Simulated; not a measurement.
# SnI₂ and PbI₂ side by side

SnI₂ and PbI₂ in single layers of one structure, both from a PBE calculation with spin–orbit coupling by the program. They differ in one element alone, Sn and Pb, which stand in one column of the periodic table. Each panel has its zero at its own valence-band top.

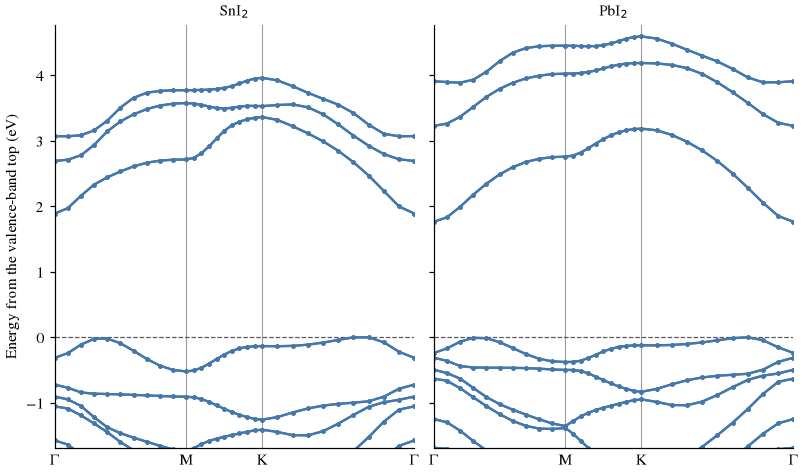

| compound | a (Å) | gap on the path (eV) | kind | valence top | conduction bottom |
| --- | --- | --- | --- | --- | --- |
| SnI₂ | 4.58 | 1.89 | indirect | between Γ and K (about 30 % of the way from Γ) | Γ |
| PbI₂ | 4.66 | 1.76 | indirect | between Γ and K (about 30 % of the way from Γ) | Γ |

From SnI₂ to PbI₂ the gap falls, from 1.89 to 1.76 eV. Both gaps are indirect on this path. Spin–orbit coupling is included.

What the underlying runs cost (SCF and bands, PBE, spin-orbit, 3 atoms, k-mesh 6×6×1, cutoff 420 eV), all on 1 × NVIDIA H100 80GB HBM3 (shared by up to 6 runs) with 3 threads of AMD EPYC 7R13 (Zen 3), shared host:

| formula | wall time |
| --- | --- |
| SnI2 | 12 s |
| PbI2 | 7.1 s |
